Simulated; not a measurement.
Related calculations, starting from Si2MoN4 (monolayer).

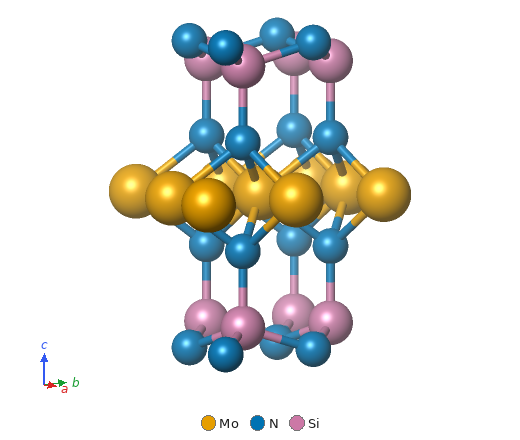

The structure (molybdenum orange, nitrogen blue, silicon pink). Bonds to atoms that aren't drawn are left out. 2×2×1 cells are drawn. Some periodic images of atoms are drawn too.

The cell holds 7 atoms: 1 Mo, 4 N and 2 Si. Its edges and angles: a = 2.890 Å, b = 2.890 Å, c = 37.100 Å, α = 90.0°, β = 90.0°, γ = 120.0°. Vacuum lies along c.

```xyz
7
Lattice="2.8899 0.0000 0.0000 -1.4449 2.5027 0.0000 0.0000 0.0000 37.1000" Properties=species:S:1:pos:R:3
Mo    0.0000    0.0000   18.5500
N     0.0000    1.6685   19.7854
N     0.0000    1.6685   17.3146
Si    0.0000    1.6685   21.5255
Si    0.0000    1.6685   15.5745
N     1.4449    0.8342   22.0341
N     1.4449    0.8342   15.0659
```

The structure was relaxed with PBEsol. The runs that relaxed it are not among those shown. PAW set soft_2, made with PBE.

G0W0 on PBEsol, 9×9×1 mesh, default PAW files, bands and screening cutoff raised together. Program: an electronic-structure code.

```
               run  1000 / bands  G0W0 gap (eV)
1312 bands, 165 eV        0.7622          2.673
  347 bands, 66 eV         2.882          2.634
  136 bands, 33 eV         7.353          2.698
```

Fit the values against 1000 / bands by a straight line and predict the withheld run, 723 bands, 110 eV (1000 / bands = 1.383). How good is the prediction?

Least squares: the means are x = 3.666 and y = 2.669 eV; Σ(x − x̄)(y − ȳ) = 0.1224 and Σ(x − x̄)² = 22.64, so the slope is 0.005406.

G0W0: 2.649 +0.00541 x eV, with an r.m.s. residual of 0.022 eV. It predicts 2.656 eV; the run gave 2.654 eV, a miss of −0.002 eV, 3 % of the range of the series. The miss is well under the scatter of the fit, which is partly luck.

With all rows in place the slope between neighbours lies between -0.03054 and +0.01427, so the series is no line and its intercept is not to be trusted.

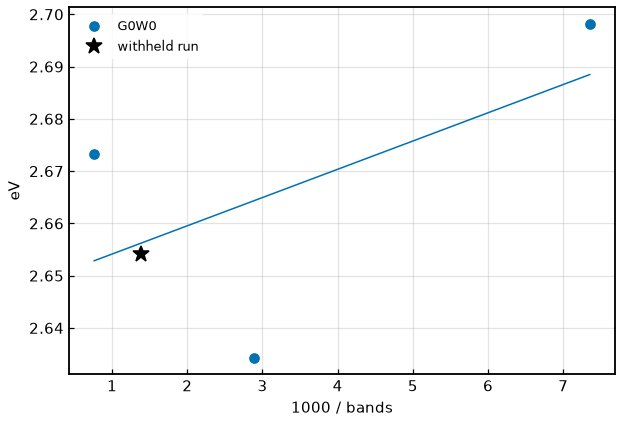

The fit and the withheld run.

Limits: not at the basis limit; coarse mesh for a sheet; no spin-orbit coupling.

[Paths, hosts, dates, memory and timing lines, banners, echoed tables and standing remarks are left out of the program output.]

Measured cost of this study's runs, whether or not they are used above (G0W0, PBEsol, Si2MoN4, 7 atoms, k-mesh 9×9×1, cutoff 420 eV, contour deformation), all on 1 × NVIDIA H100 80GB HBM3 (shared by up to 6 runs) with 3 threads of AMD EPYC 7R13 (Zen 3), shared host:

| empty bands | screening cutoff | wall time |
| --- | --- | --- |
| 702 | 110 eV | 2.6 min |
| 326 | 66 eV | 46 s |
| 115 | 33 eV | 20 s |
| 1291 | 165 eV | 6.1 min |

[Logs are printed without paths, hosts, clocks, repeated set-up lines and the standing remarks that a program may print on its own settings, such as how far it seeks lower states.]

[Runs of the session that timed out or met a known fault of the program may be left out.]

[Cells called generated may have been cut or substituted from an entry of the Crystallography Open Database or the Materials Project.]

[Hosts, paths, dates, database ids (printed as entryN), source tags and the programs' standing remarks are cut or masked in the printed files.]
